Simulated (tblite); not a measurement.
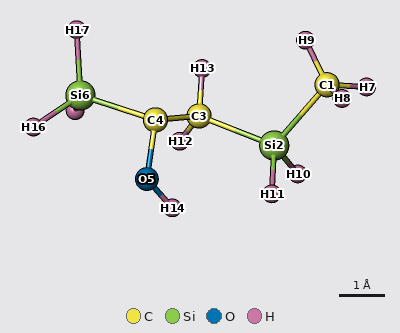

Starting structure of C₃H₁₁OSi₂ (multiplicity 2). The picture is a ball-and-stick view, seen face on.

All numbers below come from GFN2-xTB geometry optimisation, gas phase in tblite.

```xyz
17

C     2.7286   -0.2773    0.7221
Si    1.2023   -1.1143   -0.0251
C    -0.0667    0.1079   -0.5540
C    -1.1203    0.4040    0.4958
O    -1.8269   -0.7467    0.8908
Si   -2.4019    1.5159   -0.2873
H     3.5935   -0.6568    0.1638
H     2.8177   -0.6661    1.7681
H     2.6459    0.8258    0.7138
H     1.5799   -1.9185   -1.1898
H     0.6517   -2.0812    0.9485
H    -0.5858   -0.2734   -1.4550
H     0.4135    1.0639   -0.7951
H    -1.4876   -1.5604    0.4475
H    -2.4888    1.2185   -1.7310
H    -3.7099    1.2573    0.3359
H    -1.9521    2.9133   -0.1600
```

What does the optimiser find from here?

Answer. The largest move after the best rigid fit is that of H16, 2.77 Å. Largest moves by element: H 2.77 Å, C 0.99 Å, Si 0.90 Å, O 0.76 Å. Among the contacts that change: Si2–C3 1.840 → 1.932 Å, C3–C4 1.517 → 1.473 Å, C1–H8 1.119 → 1.086 Å, C4–O5 1.407 → 1.373 Å. Among the angles between lasting bonds that change: C3–C4–Si6 107.6° → 126.6°, O5–C4–Si6 105.1° → 115.6°, H7–C1–H9 113.6° → 107.4°. Among other motions, groups turn about C1–Si2 by about 65°, Si2–C3 by about 30°. Over 180 geometry steps the energy falls by 0.911 eV. The run took 1.4 s on 1 thread of Arm Neoverse V1, with other jobs on the host.

The structure at the end:

```xyz
17

C     1.9451    0.2404    0.9631
Si    1.2587   -1.2283   -0.0105
C    -0.1678   -0.5892   -1.1464
C    -1.2982   -0.0740   -0.3556
O    -2.1287   -0.9949    0.2345
Si   -1.6106    1.6905    0.1015
H     2.3163    1.0161    0.2988
H     2.7627   -0.0595    1.6117
H     1.1724    0.6861    1.5831
H     2.2816   -1.8490   -0.8616
H     0.7035   -2.2536    0.8855
H    -0.4879   -1.4168   -1.7886
H     0.2194    0.1996   -1.7882
H    -1.9092   -1.8832   -0.0738
H    -3.0208    2.0245   -0.1263
H    -1.3163    2.0095    1.5115
H    -0.7272    2.4936   -0.7499
```

After the run, drawn alike:

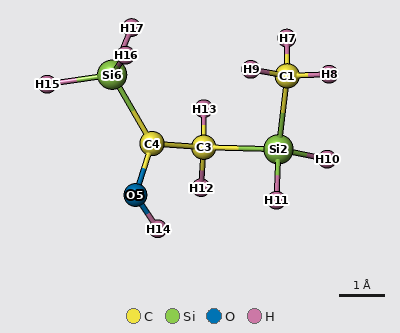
